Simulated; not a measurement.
F3H2PSi

The calculation's input:

```
crystal:
  periodic: [false, false, false]
  atoms:
    - symbol: F
      position_ang: [1.771881, -2.864778, -0.256159]
    - symbol: F
      position_ang: [2.651032, 0.629440, -0.409065]
    - symbol: F
      position_ang: [0.228585, 0.994155, -1.366413]
    - symbol: P
      position_ang: [1.255007, -2.009430, -1.580487]
    - symbol: Si
      position_ang: [1.155831, -0.012933, -0.478475]
    - symbol: H
      position_ang: [-0.176806, -2.163332, -1.385548]
    - symbol: H
      position_ang: [0.626089, -0.086627, 0.918445]
basis:
  gaussian:
    orbitals: def2-TZVPD
hamiltonian:
  xc: pbe0
output:
  forces: true
  orbitals: {seedname: orbitals}
```

Command:

```sh
dft run input.yaml --threads 1 --pin off --max-ram 2610MiB --events-out events.jsonl --progress --plain --runs-dir runs
```

Geometry: PBE-D3(BJ)/def2-SVP.

All numbers below come from isolated molecule in a Gaussian basis; Kohn-Sham density functional theory, functional PBE0.

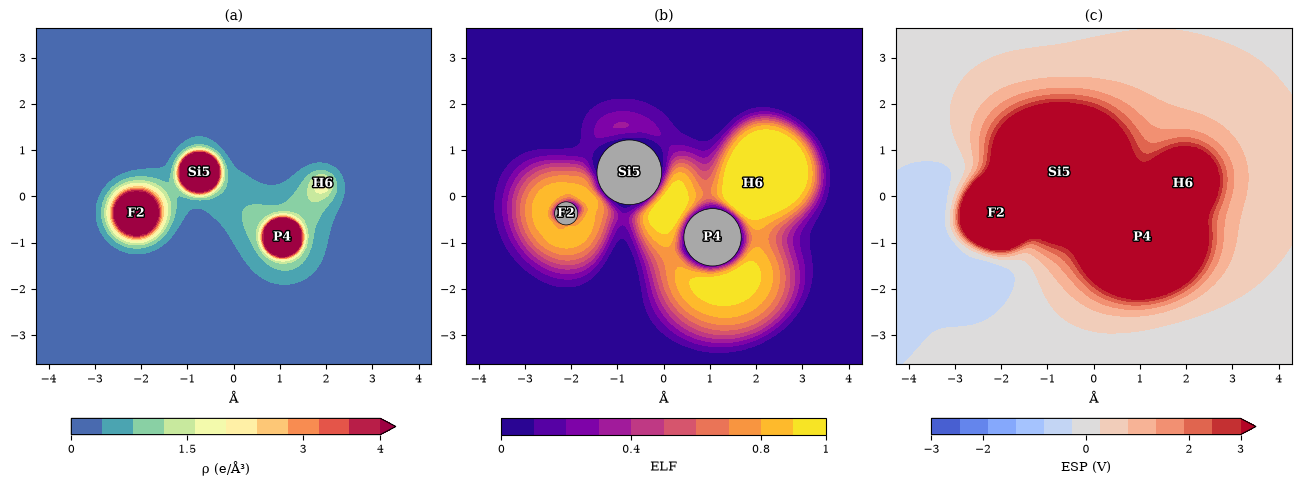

Figure 1. (a) electron density; (b) electron localisation function; (c) electrostatic potential on the plane of atoms F2, Si5 and P4. Grey discs cover the atomic cores in the ELF map.

### What do the fields say about this system?

The section cuts through F, P, Si and H sites. Si–F (1.63 Å): the density is about 1.1 e/Å³ at the midpoint; the ELF peaks at about 0.85 in the valence shell of F, 0.7 Å from its nucleus, and is about 0.50 at the midpoint. Si–P (2.28 Å): ρ is about 0.76 e/Å³ halfway; the ELF peaks at about 1 between the atoms, as expected for a shared electron pair. P–H (1.45 Å): the density is about 1.1 e/Å³ at the midpoint; the ELF climbs to about 1 towards the hydrogen, as it does in any bond to H. The ELF also peaks beside P4 and F2, away from the bonds: lone-pair regions. In this plane, outside the dense part of the molecule, the potential is most negative (−0.8 V) near F2.

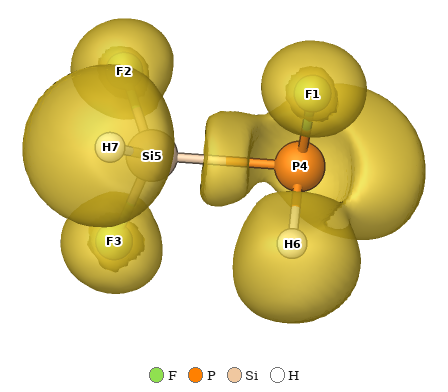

Figure 2. Isosurface of the electron localisation function at 0.75 (yellow), seen at an oblique angle. Core shells and regions of very low density are left out.

### Where are the electrons localised?

At this value the surface marks out one region around a hydrogen nucleus, three regions wrapped around F (its lone pairs, merged into a ring or cap) and one joined region spread over several atoms (H, P), in which their bonds and any lone pairs are merged. Profiles from the grid: P–F (1.66 Å): the ELF peaks at about 0.80 between the atoms; a polar covalent bond.

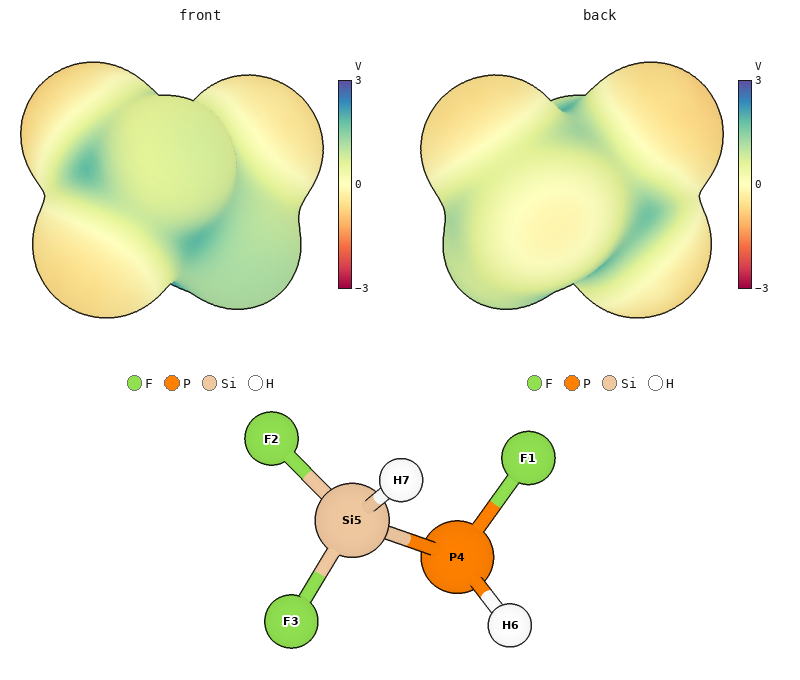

Figure 3. The molecular electrostatic potential painted on the density surface at 0.002 e/bohr³, seen from the front and from behind; red is negative and blue positive. The bare structure is drawn below in the same view.

### Describe the electrostatic potential map.

The most negative region (about −0.7 V) lies over F2, the most positive (about +2.0 V) over P4.

### How polar is the molecule by this calculation?

Its dipole moment is 1.51 D.

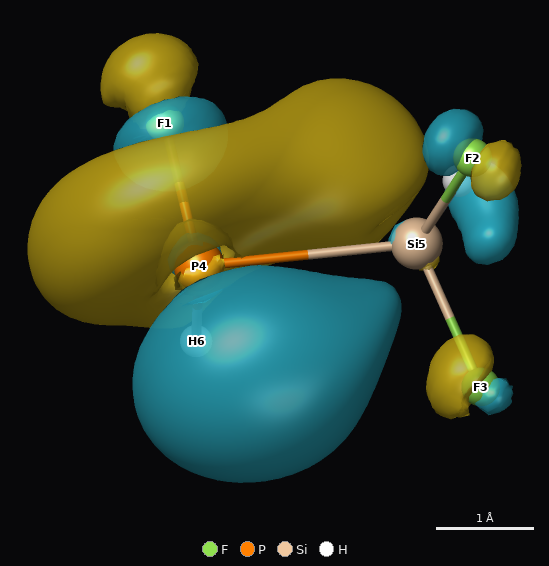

Figure 4. One frontier orbital at ±0.1 Å⁻³ᐟ² (yellow and cyan are the two phases), seen at an oblique angle.

### Which orbital is it: HOMO or LUMO?

The LUMO, at −1.96 eV. Its weight (Hirshfeld) is mainly on P4 (about 55 %), Si5 (about 20 %) and F1 (about 15 %).

Cost: the run behind this (7 atoms in its input) took 7.2 s (wall time) on one thread of Intel Xeon 6975P-C (Granite Rapids). The host was shared with other jobs. The program was a development build.
